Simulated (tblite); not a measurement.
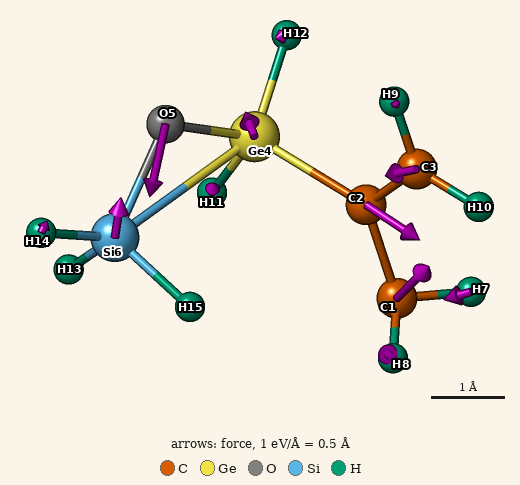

Starting geometry of C$_{3}$H$_{9}$GeOSi (multiplicity 2) with the computed forces as purple arrows. Style: ball-and-stick. Shown at a tilt.

Method: GFN2-xTB geometry optimisation, gas phase in tblite 0.8.0. 

**What follows when this structure is relaxed?**

It isn't relaxed: the largest force vector, on C1, is 2.23 eV/Å. The final displacements follow the starting forces only in part (cosine between the two patterns 0.30). H7 moves most after the best rigid fit: 1.42 Å. Largest moves by element: H 1.42 Å, O 0.73 Å, Ge 0.24 Å, C 0.23 Å, Si 0.22 Å. Among the contacts that change: Ge4–Si6 2.810 → 3.221 Å, C1–C2 1.500 → 1.375 Å, O5–Si6 1.722 → 1.621 Å, C2–Ge4 1.924 → 1.978 Å. Bond angles that change, for instance: Ge4–O5–Si6 105.8° → 145.9°, C2–C1–H8 110.0° → 121.6°, C2–C1–H7 110.6° → 120.8°. Among other motions, groups turn about Ge4–O5 by about 30°, C2–Ge4 by about 20°, O5–Si6 by about 20°. After 117 geometry steps the energy has fallen by 149.6 kJ/mol. The run took 1.3 s on 1 thread of Intel(R) Xeon(R) Platinum 8259CL CPU @ 2.50GHz (shared host).
